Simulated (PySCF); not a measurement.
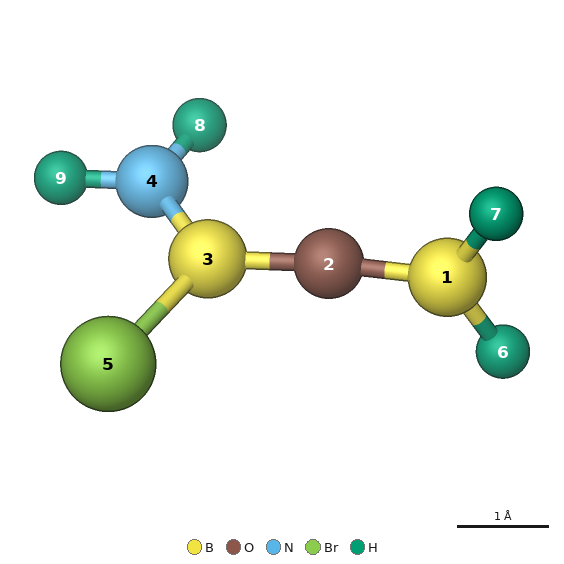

Atoms carry their numbers in the input. The geometry was computed by an optimisation with PBE0-D3(BJ)/def2-SVP. No frequency run is at hand to confirm it as a minimum.

Give these bond angles: O2–B1–H6, B1–O2–B3, O2–B3–N4, O2–B3–Br5, N4–B3–Br5, B3–N4–H8, B3–N4–H9.

```json
{"angle": "O2–B1–H6", "degrees": "119.0"}
{"angle": "B1–O2–B3", "degrees": "174.6"}
{"angle": "O2–B3–N4", "degrees": "122.4"}
{"angle": "O2–B3–Br5", "degrees": "118.4"}
{"angle": "N4–B3–Br5", "degrees": "119.2"}
{"angle": "B3–N4–H8", "degrees": "122.2"}
{"angle": "B3–N4–H9", "degrees": "122.4"}
```

Time and hardware: the PBE0-D3(BJ)/def2-SVP geometry optimisation behind this (9 atoms in its input) took 21 s of wall time on one thread (processor not recorded).
